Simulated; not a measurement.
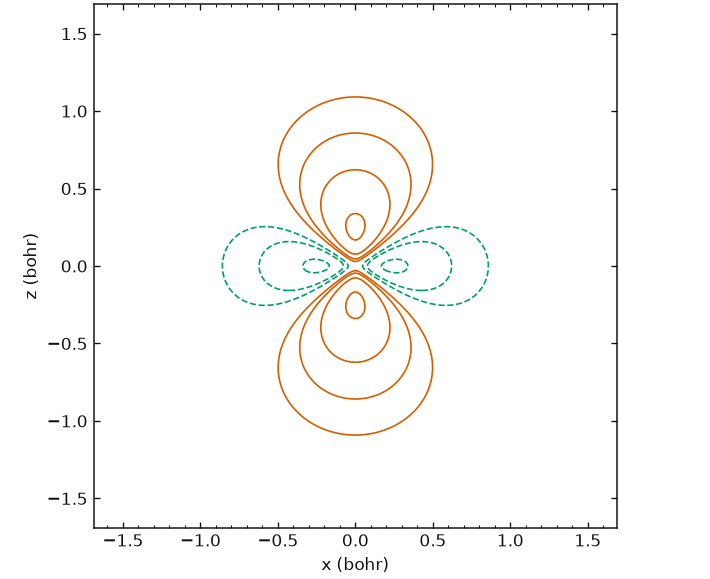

Fig. 1: The 3d(z²) orbital. The radial function comes from the spherical calculation and is multiplied by a real spherical harmonic; the overall sign is chosen so that the largest lobe of P(r) is positive; at the scalar-relativistic level it is the large component. In the xz plane through the nucleus, contours of ψ are drawn, solid for positive and dashed for negative values, each about twice the one before. It has two nodal cones about z and no radial node. The maximum of P² lies at 0.428 bohr, ⟨r⟩ = 0.583 bohr, 90 % of the charge lies within 0.958 bohr, and the eigenvalue is −137.5 eV, with 10 electrons in the shell.

**Run report: Br⁵⁺, atomic calculation**

The Br⁵⁺ ion in the configuration [Ar] 3d10 4s2. Computed at this level: scalar-relativistic Kohn-Sham, LDA (Slater exchange, VWN5 correlation), spin-unpolarised, spherical densities, finite nucleus (the in-house radial solver).

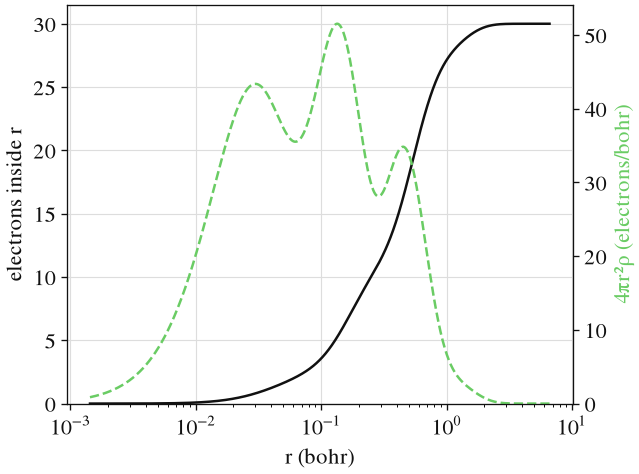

Fig. 2: The number of electrons inside radius r (solid) and the radial density 4πr²ρ (dashed). The count levels off at 30 electrons. Half of them lie within 0.414 bohr, 90 % within 0.981 bohr and 99 % within 1.97 bohr. The radial density has minima at 0.0623 and 0.287 bohr, where the count stands at 2.1 and 11.1; these part the shells that the density resolves.

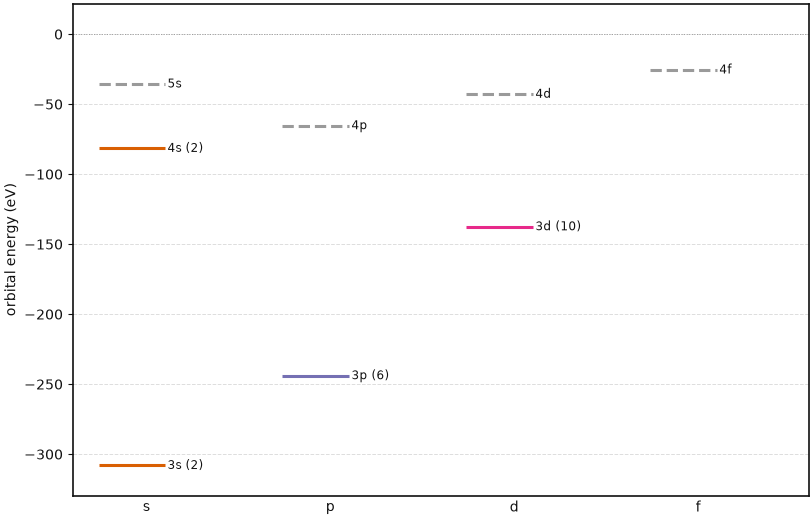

Fig. 3: The outer levels are drawn by angular momentum (occupations in brackets, empty levels dashed). The highest occupied level is 4s at −81.5 eV. From the top down the occupied levels run 4s (−81.5 eV), 3d (−137.5 eV), 3p (−244.0 eV), 3s (−308.0 eV). The lowest empty level drawn is 4p at −65.8 eV.

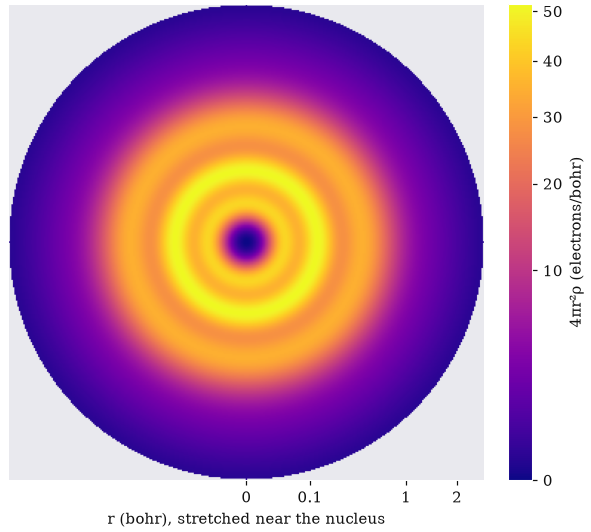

Fig. 4: The radial density 4πr²ρ as a disc about the nucleus, with the radius drawn as r to the power 0.4. There are 3 maxima, at r = 0.0299, 0.134 and 0.450 bohr, parted by minima at 0.0623 and 0.287 bohr, inside which lie 2.1 and 11.1 electrons. The configuration has 4 principal shells, so not every shell has a maximum of its own.

Input and output of the run follow.

Input file:
```
Z 35
configuration [Ar] 3d10 4s2 4p0 5s0 4d0 4f0
relativity scalar-relativistic
functional lda,vwn5
spin unpolarised
nucleus finite rms 4.1629 fm
c 137.035999084
```

Energies in input and log are in hartree, lengths in bohr (the nuclear radius in fm).

Log:
```
1s      1   2.0000        -491.30249419
2s      1   2.0000         -66.23693041
2p      1   6.0000         -58.79623324
3s      1   2.0000         -11.32045626
3p      1   6.0000          -8.96713556
3d      1  10.0000          -5.05456641
4s      1   2.0000          -2.99664290
4p      1   0.0000          -2.41735662
5s      1   0.0000          -1.32070077
4d      1   0.0000          -1.57621333
4f      1   0.0000          -0.93816862
Etot -2596.663486361754
Ekin 2652.141960449501
Encl -6186.131402605746
Eh 1024.018333746533
Exc -86.69237795204162
err 5.07567095558653e-09
it 14
```

Orbitals:

| orbital | occupation | energy (eV) | ⟨r⟩ (bohr) | outer maximum (bohr) |
| --- | --- | --- | --- | --- |
| 1s | 2 | −13369.0 | 0.04280 | 0.0280 |
| 2s | 2 | −1802.4 | 0.1898 | 0.159 |
| 2p | 6 | −1599.9 | 0.1655 | 0.127 |
| 3s | 2 | −308.045 | 0.5515 | 0.484 |
| 3p | 6 | −244.008 | 0.5631 | 0.481 |
| 3d | 10 | −137.542 | 0.5830 | 0.428 |
| 4s | 2 | −81.543 | 1.462 | 1.32 |
| 4p | 0 | −65.780 | 1.618 | 1.46 |
| 4d | 0 | −42.891 | 2.034 | 1.82 |
| 5s | 0 | −35.938 | 2.966 | 2.89 |
| 4f | 0 | −25.529 | 2.824 | 2.46 |

Results in brief:

```tsv
quantity	value
outcome	converged
total energy	−2596.6635 hartree
kinetic energy	2652.1420 hartree
electron–nucleus energy	−6186.1314 hartree
Hartree energy	1024.0183 hartree
exchange–correlation energy	−86.692378 hartree
radius at density 0.001 e/bohr³	2.74 bohr
SCF iterations	14
hardware	1 CPU thread, shared host
wall time	1.5 s
```
